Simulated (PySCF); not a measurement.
# Xe²⁺: atomic calculation

- system: Xe²⁺, configuration 1s2 2s2 2p6 3s2 3p6 3d10 4s2 4p6 4d10 5s2 5p4, multiplicity 3.
- method: unrestricted PBE0, STO-3G, non-relativistic, point nucleus (PySCF)

**Input file**
```python
from pyscf import gto, scf, dft, mp, cc
import basis_set_exchange as bse
mol = gto.M(atom="Xe 0 0 0", charge=2, spin=2, symmetry="D2h",
            basis=gto.basis.parse(bse.get_basis("STO-3G", elements=["Xe"], fmt="nwchem", header=False)))
mf = dft.UKS(mol, xc="PBE0")
mf.irrep_nelec = {'Ag': (9, 9), 'B1g': (2, 2), 'B2g': (2, 2), 'B3g': (2, 2), 'B1u': (4, 3), 'B2u': (4, 4), 'B3u': (4, 3)}
mf.kernel()
```

The script is an equivalent of what the driver set up; the driver started from orbitals of its own, so the log can be shorter than this script's would be, and it computed the properties (radii, ⟨L²⟩, response) afterwards. It held the occupations shell by shell, which the script's counts by irreducible representation don't always enforce.

Launched within a batch (the task file carries these settings):
```bash
OMP_NUM_THREADS=1 python <driver script> TASK.json OUT
```

**The program's output (extracts)**
```
damping factor = 0
level_shift factor = 0
DIIS = <class 'pyscf.scf.diis.CDIIS'>
diis_start_cycle = 1
diis_space = 10
diis_damp = 0
SCF conv_tol = 1e-09
SCF conv_tol_grad = None
number electrons alpha = 27  beta = 25
XC functionals = PBE0
    C. Adamo and V. Barone.,  J. Chem. Phys. 110, 6158 (1999)
    M. Ernzerhof and G. E. Scuseria.,  J. Chem. Phys. 110, 5029 (1999)
cycle= 1 E= -7162.85776916485  delta_E= -0.000241  |g|= 0.000506  |ddm|= 0.0134
cycle= 2 E= -7162.85776921426  delta_E= -4.94e-08  |g|= 8.51e-06  |ddm|= 0.000201
cycle= 3 E= -7162.85776921428  delta_E= -2e-11  |g|= 1.2e-08  |ddm|= 3.4e-06
converged SCF energy = -7162.85776921428  <S^2> = 2  2S+1 = 3
```

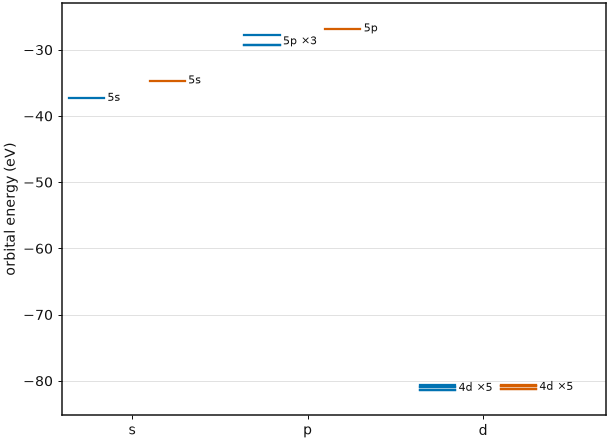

*Orbital energies of the mean field, from the top down to −81.4 eV, by angular momentum, α spin at the left of each column and β at the right; ×n counts the orbitals under one label.*

The highest filled orbital is 5p β at −26.8 eV, the lowest empty one p β at −24.4 eV.

**What the run reported**

- outcome: converged
- total energy: −7162.8578 hartree
- kinetic energy: 7157.2998 hartree
- ⟨S²⟩: 2.000
- ⟨L²⟩: 2.00
- SCF iterations: 3
- hardware: 1 thread of Intel Xeon @ 2.50GHz, 108 GiB of memory available, shared host

**What is odd here**

The input is odd on purpose: minimal basis. The program ran to the end. Its numbers are those of this setting; this run alone doesn't show how far the oddity moves them. Relativity is left out, which matters for an atom this heavy.

Cost: the PySCF run behind this took 0.19 s on one thread of Intel Xeon Platinum 8259CL. The machine was shared with other jobs, which can slow a run. Work shared with other runs, such as the integrals, isn't counted.
